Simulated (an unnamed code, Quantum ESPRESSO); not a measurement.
# Pb: work function by face, part 4 of 6

Which face of Pb holds its electrons most tightly, and does packing explain the order?

Quantum ESPRESSO 7.5; plane-wave DFT, PBE, GBRV ultrasoft pseudopotentials; geometry and cross-check by the unnamed code with PAW datasets.

So far. Step 7 (Relaxation with the unnamed code of (100)): The relaxation lowers the energy by 18 meV an atom. Held were the atoms numbered 3; the forces quoted are those on the free ones. Step 11 (Potential by pp.x of (100)): On (100) the work function under LDA lies +0.32 eV from PBE's.

### 12. Geometry from the unnamed code of (110)

Level of this step: plane-wave DFT, PBE, unnamed-code PAW (unnamed code).

System of this step: Pb(110), 7 layers. The cell holds 7 atoms: 7 Pb. Cell: a = 4.950 Å, b = 3.500 Å, c = 26.501 Å, α = 90.0°, β = 90.0°, γ = 90.0°. It derives from Pb. Vacuum lies along c.

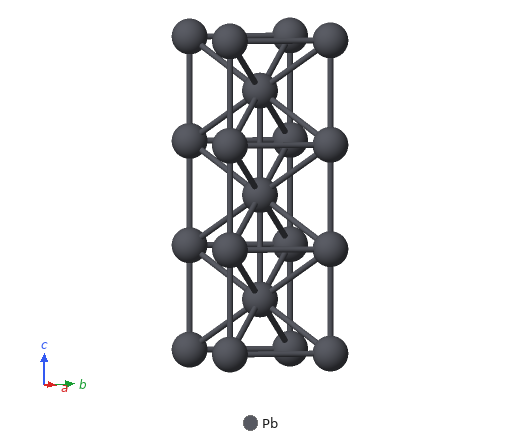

The cell of this step (lead dark grey). Some periodic images of atoms are drawn too.

input.yaml

```yaml
crystal:
  lattice:
    - [4.95, 0.0, 0.0]
    - [0.0, 3.5001785669, 0.0]
    - [0.0, 0.0, 26.5005357006]
  atoms:
    - { symbol: Pb, position: [0.0, 0.0, 0.3018806899] }
    - { symbol: Pb, position: [0.5, 0.5, 0.3679204599] }
    - { symbol: Pb, position: [0.0, 0.0, 0.43396023] }
    - { symbol: Pb, position: [0.5, 0.5, 0.5] }
    - { symbol: Pb, position: [0.0, 0.0, 0.56603977] }
    - { symbol: Pb, position: [0.5, 0.5, 0.6320795401] }
    - { symbol: Pb, position: [0.0, 0.0, 0.6981193101] }
kpoints:
  mp_grid: { grid: [6, 8, 1] }
hamiltonian:
  xc: pbe
scf:
  occupations: { method: fermi_dirac, width: 0.1 }
  convergence: { dr2_threshold: 1.0e-08 }
efield:
  axis: 3
  dipole_correction: true
  ramp_position: 0.97
  ramp_width: 0.04
relax:
  f_tol: 0.01
  constraints: [{ sites: [2, 3, 4] }]
output:
  write_potential: true
  write_density: true
  volumetric_format: npy
```

Command:

```bash
dft run input.yaml --threads 4 --pin off --max-ram 8192MiB --backend cpu --events-out ev --progress --plain --runs-dir out
```

Numbers of over 12 decimals in the logs are rounded to 6 here.

Output:

```text
[...]
Crystal: 7 atoms, lattice volume = 459.145 Å³
Basis set: ecut = 420 eV, 8999 PW (Γ), exchange–correlation on 72×48×360 points (8 copies of the dense FFT grid, shifted against one another)
Bands: 59, of which v1, the nominal top of the filled ones, is band 49 counted from 1 (48 counted from 0)
Symmetry: 4 space group operations
k-points: 20 of 48
[...]
SCF iter   1: F=—  HF=-83344.116828 eV  |F-HF|=—  |Δ(HF+E_count)|=         —  Δρ=6.06e-4  dr2=7.75e-3  ethr=1.77e-3  p=0.001 e·Å  D=2.92e-4 V/Å  ΔV_dip=-0.01 eV  dr2_dipole=7.79e-5  V_vac-E_F(+/−)=3.54/3.55 eV  ⟨swp⟩=8.2  Hψ=4809  notcnv=0
[...]
SCF iter   7: F=-83344.120993 eV  HF=-83344.120993 eV  |F-HF|=1.06e-9  |Δ(HF+E_count)|=   1.41e-7  Δρ=7.74e-7  dr2=6.03e-9  ethr=1.02e-11  p=0.000 e·Å  D=9.05e-7 V/Å  ΔV_dip=-0.00 eV  dr2_dipole=5.72e-12  V_vac-E_F(+/−)=3.68/3.68 eV  ⟨swp⟩=7.6  Hψ=8995  notcnv=0
SCF 1 converged in 7 iterations: F = -83344.120993 eV  dr2 = 6.03e-9
[...]
relax step   1: F+E_penalty+E_count = -83344.12099346 eV  Δ(F+E_penalty+E_count) = +0.000e0 eV  max|allowed force component| = 3.537e-1 eV/Å  Δτ_max = 0.0000 Å  (7 SCF iters, accepted)
[...]
SCF iter   7: F=-83344.183146 eV  HF=-83344.183146 eV  |F-HF|=1.46e-9  |Δ(HF+E_count)|=   5.49e-9  Δρ=6.29e-7  dr2=2.82e-9  ethr=1.02e-11  p=0.000 e·Å  D=5.78e-7 V/Å  ΔV_dip=-0.00 eV  dr2_dipole=1.77e-16  V_vac-E_F(+/−)=3.72/3.72 eV  ⟨swp⟩=10.1  Hψ=8630  notcnv=0
SCF 2 converged in 7 iterations: F = -83344.183146 eV  dr2 = 2.82e-9
[...]
relax step   2: F+E_penalty+E_count = -83344.18314591 eV  Δ(F+E_penalty+E_count) = -6.215e-2 eV  max|allowed force component| = 1.143e-1 eV/Å  Δτ_max = 0.0936 Å  (7 SCF iters, accepted)
SCF iter   1: F=—  HF=-83344.194038 eV  |F-HF|=—  |Δ(HF+E_count)|=         —  Δρ=5.49e-4  dr2=2.24e-3  ethr=7.53e-5  p=0.000 e·Å  D=3.01e-7 V/Å  ΔV_dip=-0.00 eV  dr2_dipole=1.04e-10  V_vac-E_F(+/−)=3.73/3.73 eV  ⟨swp⟩=4.2  Hψ=3260  notcnv=0  defer=12
[...]
SCF iter   7: F=-83344.193792 eV  HF=-83344.193792 eV  |F-HF|=3.30e-9  |Δ(HF+E_count)|=   4.32e-9  Δρ=6.97e-7  dr2=4.14e-9  ethr=1.02e-11  p=0.000 e·Å  D=2.95e-7 V/Å  ΔV_dip=-0.00 eV  dr2_dipole=2.82e-14  V_vac-E_F(+/−)=3.72/3.72 eV  ⟨swp⟩=8.2  Hψ=9376  notcnv=0
SCF 3 converged in 7 iterations: F = -83344.193792 eV  dr2 = 4.14e-9
[...]
relax step   3: F+E_penalty+E_count = -83344.19379187 eV  Δ(F+E_penalty+E_count) = -1.065e-2 eV  max|allowed force component| = 1.193e-2 eV/Å  Δτ_max = 0.0602 Å  (7 SCF iters, accepted)
SCF iter   1: F=—  HF=-83344.193881 eV  |F-HF|=—  |Δ(HF+E_count)|=         —  Δρ=8.65e-5  dr2=1.33e-4  ethr=6.10e-7  p=0.000 e·Å  D=3.60e-7 V/Å  ΔV_dip=-0.00 eV  dr2_dipole=1.92e-12  V_vac-E_F(+/−)=3.72/3.72 eV  ⟨swp⟩=3.5  Hψ=2924  notcnv=0  defer=13
[...]
SCF iter   5: F=-83344.193906 eV  HF=-83344.193906 eV  |F-HF|=8.15e-10  |Δ(HF+E_count)|=   5.30e-8  Δρ=7.31e-7  dr2=3.88e-9  ethr=1.02e-11  p=0.000 e·Å  D=3.47e-7 V/Å  ΔV_dip=-0.00 eV  dr2_dipole=6.80e-14  V_vac-E_F(+/−)=3.72/3.72 eV  ⟨swp⟩=9.8  Hψ=8338  notcnv=0
SCF 4 converged in 5 iterations: F = -83344.193906 eV  dr2 = 3.88e-9
relax step   4: F+E_penalty+E_count = -83344.19390595 eV  Δ(F+E_penalty+E_count) = -1.141e-4 eV  max|allowed force component| = 1.266e-3 eV/Å  Δτ_max = 0.0092 Å  (5 SCF iters, accepted)
[...]
SCF converged after 5 iterations
Free energy (F): -83344.193906 eV
[...]
Internal energy: -83344.063855 eV  (E = F + TS)
E sigma→0 (E₀):  -83344.128881 eV
Entropy (-TS):   -0.130051 eV (-18.579 meV/atom)
Fermi energy:    3.069648 eV
Dipole field:    D = 0.000000 V/Å  (p = 0.000000 e·Å, saw-weighted, corrected)
Work function:   Φ+ = 3.7208 eV   Φ− = 3.7208 eV
[...]
--- Forces (eV/Å), atoms counted from 1 ---
  atom   1  Pb     0.00000000     0.00000000     0.00126601
  atom   2  Pb     0.00000000     0.00000000     0.00069192
  atom   3  Pb     0.00000000     0.00000000    -0.21899368
  atom   4  Pb     0.00000000     0.00000000     0.00000000
  atom   5  Pb     0.00000000     0.00000000     0.21899381
  atom   6  Pb     0.00000000     0.00000000    -0.00069189
  atom   7  Pb     0.00000000     0.00000000    -0.00126612
  max |Σ_I F_I| component: 5.54e-8 eV/Å
--- Band table (eV; the first three rows and the last of 20) ---
  k-point 0: bands = [... 45 lower, 1.7523, 1.8067, 2.9672, 3.0076, 3.6328, 4.2990, 5.0298, 5.4098, ... 6 higher]
  k-point 1: bands = [... 45 lower, 1.8466, 2.0251, 2.9898, 3.1433, 3.8089, 3.9443, 4.4791, 4.5632, ... 6 higher]
  k-point 2: bands = [... 45 lower, 1.6954, 1.9831, 2.4326, 2.6579, 3.3472, 3.4577, 3.9708, 4.2940, ... 6 higher]
  k-point 19: bands = [... 45 lower, -0.1809, 0.6828, 0.7036, 1.7315, 2.2422, 2.5095, 3.5030, 3.6986, ... 6 higher]
--- Relaxed structure (4 steps of the walk, 4 accepted, 0 SCFs on fresh bases) ---
  F+E_penalty+E_count = -83344.19390595 eV   max|allowed force component| = 1.266e-3 eV/Å
  atoms:
    - { symbol: Pb, position: [0.0, 0.0, 0.305859] }
    - { symbol: Pb, position: [0.5, 0.5, 0.362805] }
    - { symbol: Pb, position: [0.0, 0.0, 0.433960] }
    - { symbol: Pb, position: [0.5, 0.5, 0.500000] }
    - { symbol: Pb, position: [0.0, 0.0, 0.566040] }
    - { symbol: Pb, position: [0.5, 0.5, 0.637195] }
    - { symbol: Pb, position: [0.0, 0.0, 0.694141] }
```

It took 79 s on 4 threads of Arm Neoverse N1, shared host; peak memory 1 GiB; 5.2 min of CPU time.

The steps of the relaxation:

| step | energy less that of the first step (eV) | largest force component (eV/Å) |
| --- | --- | --- |
| 1 | 0.0000 | 0.3537 |
| 2 | -0.0622 | 0.1143 |
| 3 | -0.0728 | 0.0119 |
| 4 | -0.0729 | 0.0013 |

Forces are held to the 4 operations that the run works with; a distortion that breaks them can't arise in this run.

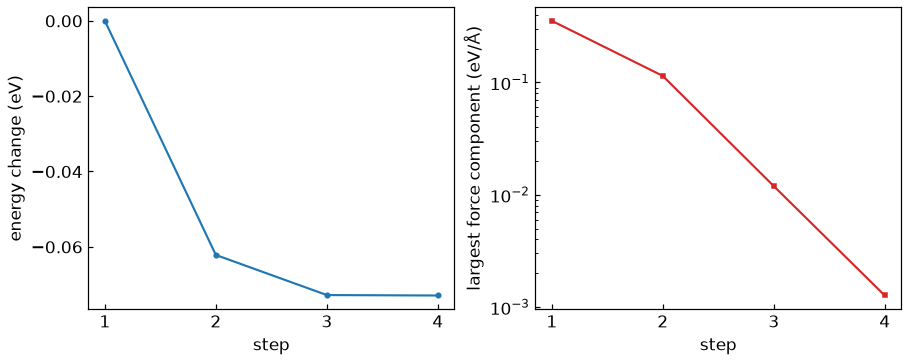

Energy and largest force along the relaxation.

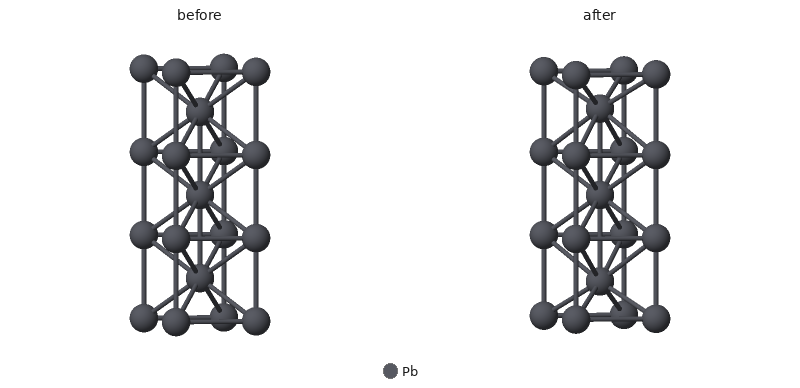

The structure before and after the relaxation, drawn at the same scale.

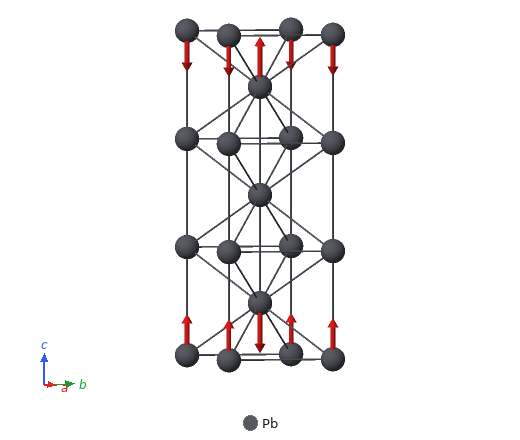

Displacements in the relaxation, exaggerated; the longest in the cell stands for 0.14 Å. Some periodic images of atoms are drawn too.

The atoms that moved most (Å):

| atom | dx | dy | dz | length |
| --- | --- | --- | --- | --- |
| Pb6 | 0.000 | 0.000 | 0.136 | 0.136 |
| Pb2 | 0.000 | 0.000 | -0.136 | 0.136 |
| Pb1 | 0.000 | 0.000 | 0.105 | 0.105 |
| Pb7 | 0.000 | 0.000 | -0.105 | 0.105 |

Final coordinates:

```cif
data_structure
_symmetry_space_group_name_H-M 'P 1'
_symmetry_Int_Tables_number 1
_cell_length_a 4.9500
_cell_length_b 3.5002
_cell_length_c 26.5005
_cell_angle_alpha 90.000
_cell_angle_beta 90.000
_cell_angle_gamma 90.000
_cell_volume 459.15
loop_
_atom_site_label
_atom_site_type_symbol
_atom_site_fract_x
_atom_site_fract_y
_atom_site_fract_z
_atom_site_occupancy
Pb1 Pb 0.00000 0.00000 0.30586 1
Pb2 Pb 0.50000 0.50000 0.36280 1
Pb3 Pb 0.00000 0.00000 0.43396 1
Pb4 Pb 0.50000 0.50000 0.50000 1
Pb5 Pb 0.00000 0.00000 0.56604 1
Pb6 Pb 0.50000 0.50000 0.63720 1
Pb7 Pb 0.00000 0.00000 0.69414 1
```

The relaxation lowers the energy by 10 meV an atom. Held were the atoms numbered 3, 4 and 5; the forces quoted are those on the free ones.

This step gave:

* free energy: -83344.1939 eV
* energy at zero smearing: -83344.1289 eV
* smearing term TS: 0.1301 eV
* Fermi energy: 3.070 eV
* symmetry operations: 4
* work function of the upper face: 3.721 eV
* work function of the lower face: 3.721 eV
* dipole along the normal: 2.94e-7 e·Å

[end of part 4 of 6]

[Logs are printed without paths, hosts, clocks, repeated set-up lines and the standing remarks that a program may print on its own settings, such as how far it seeks lower states.]

[Hosts, paths, dates, database ids (printed as entryN), source tags and the programs' standing remarks are cut or masked in the printed files.]

[Maps of the electrostatic potential energy from the unnamed code leave out the sawtooth potential of an applied field or a dipole correction, so their vacuum need not be flat; planar profiles and work functions include it.]
